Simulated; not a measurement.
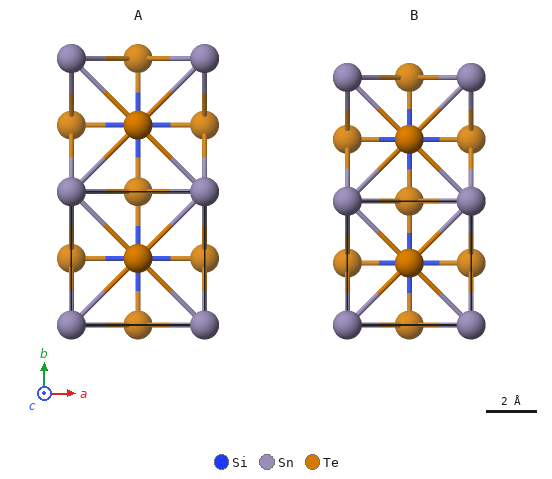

Two geometries of a crystal of SiSnTe3 (a generated structure, set up in Pm-3m) (coarse preliminary run), drawn at one scale. One is the start of a relaxation, the other its converged end. A ball-and-stick model of the cell of the calculation, repeated 1 × 2 × 1 with one cell outlined, seen along the c axis.

These are results of DFT PBE, scalar-relativistic, plane waves, PAW, not measurements. Settings: plane-wave cutoff 420 eV; k-point mesh 4 × 4 × 4; occupations gaussian; smearing width 0.1 eV; no spin polarisation; cell and atoms relaxed; force threshold 0.04 eV/Å; at most 70 steps.

Question: Which geometry has the lower energy?

Answer: Structure A is the relaxed one. The atoms keep their places relative to the cell (all moves are under 0.005 Å). Cell: a = b = c 4.956 → 5.335 Å (+7.6 %). Volume +24.7 %. Some distances before and after: Sn–Te 3.504 → 3.772 Å, Si–Te 2.478 → 2.667 Å. The space group stays Pm-3m (No. 221). After 3 accepted moves (4 points after the start) the energy has fallen by 251 meV per atom. All forces vanish by symmetry, so only the cell relaxes. Pressure: 15.76 GPa at the start and 0.15 GPa at the end. At 1 point the geometry stayed and the basis and grid were re-selected for the new cell (energy shift of 1.2 meV per atom at most each time). Cost: 38 s on 1 thread of Intel(R) Xeon(R) Processor @ 2.50GHz (Skylake/Cascade Lake) (shared host), peak memory 0.44 GiB.
